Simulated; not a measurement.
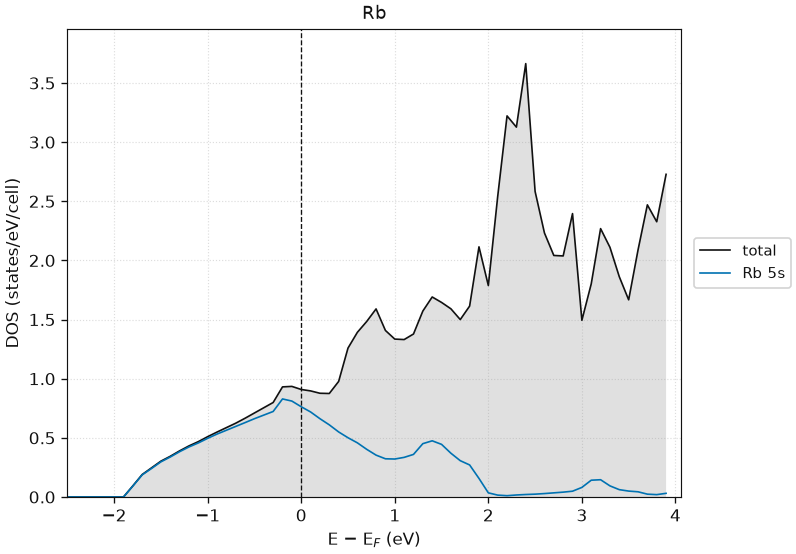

Density of states. Energies are counted from the Fermi level. The partial curves are projected on Löwdin-orthogonalised atomic shells; they sum to less than the total at higher energies, where shells without a projector contribute.

Input of the run:

```
crystal:
  lattice:
    - [4.6142071024, 0.0, 0.0]
    - [0.0, 4.6261089713, 0.0]
    - [0.0, 0.0, 4.6353881145]
  atoms:
    - { symbol: Rb, position: [0.0, 0.0, 0.0] }
basis:
  ecutwfc: 420
kpoints:
  mp_grid: { grid: [12, 12, 12] }
  band_path:
    path:
      - [[0.0, 0.0, 0.0], [0.5, 0.0, 0.0], [0.5, 0.5, 0.0], [0.0, 0.5, 0.0], [0.0, 0.0, 0.0], [0.0, 0.0, 0.5], [0.5, 0.0, 0.5], [0.5, 0.5, 0.5], [0.0, 0.5, 0.5], [0.0, 0.0, 0.5]]
      - [[0.5, 0.0, 0.0], [0.5, 0.0, 0.5]]
      - [[0.0, 0.5, 0.0], [0.0, 0.5, 0.5]]
      - [[0.5, 0.5, 0.0], [0.5, 0.5, 0.5]]
    npoints: 14
hamiltonian:
  xc: pbe
scf:
  occupations: { method: gaussian, width: 0.1 }
  n_extra_bands: 6
output:
  forces: true
  stress: true
  eigenvalues: true
  populations: true
  dos: { projected: true, de: 0.02, nscf_kmesh: { grid: [15, 15, 15] } }
  bader: true
  write_density: true
  write_potential: true
  elf: true
  volumetric_format: npy
```

Launched with:
```bash
dft run input.yaml --threads 1 --pin off --max-ram 2560MiB --backend cpu --events-out ev --progress --plain --runs-dir out
```

**Metal or insulator, and how many states lie at the Fermi level?**

It is a metal. The density of states at the Fermi level is about 0.91 per eV and cell (mean within 0.25 eV).

**What carries the states at the Fermi level?**

By projected weight, the states within 0.3 eV of the Fermi level are Rb 5s almost alone; the projections cover about 85 % of the total there.

The structure is an invented one, so it need not be a known or stable phase.

Run time: the PBE single point behind this needed 89 s on one thread of Intel Xeon at 2.5 GHz (Skylake/Cascade Lake), with a peak memory of 0.69 GiB. The host was shared, so the time is rough. The program was a development build.
